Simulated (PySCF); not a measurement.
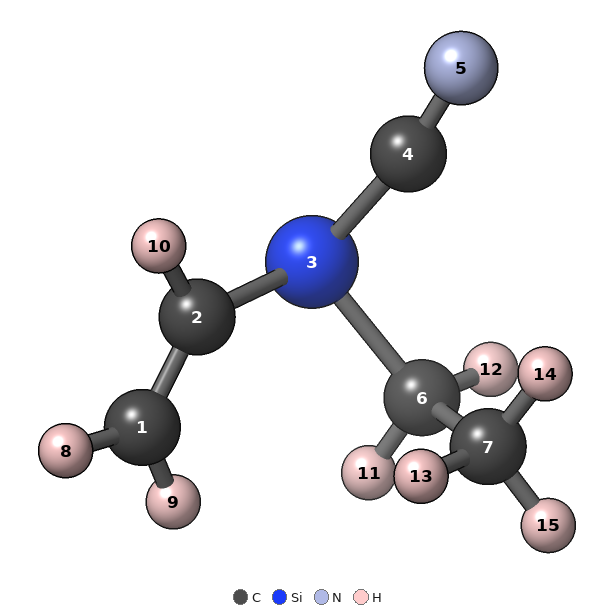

The atoms are numbered. Charge −1, singlet. The computed structure is the end point of a GFN2-xTB optimisation. No frequency run is at hand to confirm it as a minimum.

**How are the neighbours of atom 1 arranged?**

C1 has 3 neighbours (C2 at 1.33, H8 at 1.09, H9 at 1.08 Å); the arrangement is trigonal planar.

**How are the neighbours of atom 2 arranged?**

C2 has 3 neighbours (C1 at 1.33, Si3 at 1.87, H10 at 1.09 Å); the arrangement is trigonal planar.

**Describe the coordination of atom 3.**

Si3 has 3 neighbours (C2 at 1.87, C4 at 1.85, C6 at 1.92 Å); the arrangement is trigonal pyramidal.

**Describe the coordination of atom 6.**

C6 has 4 neighbours (Si3 at 1.92, C7 at 1.52, H11 at 1.10, H12 at 1.10 Å); the arrangement is tetrahedral.

**What is the dihedral angle C2–Si3–C6–C7?**

58° in size, that is gauche.

The TDDFT PBE0/def2-SVPD run behind this (15 atoms in its input) took 40 s on one thread of Intel Xeon, with a peak memory of 0.85 GiB. The host was shared, so the time is rough.
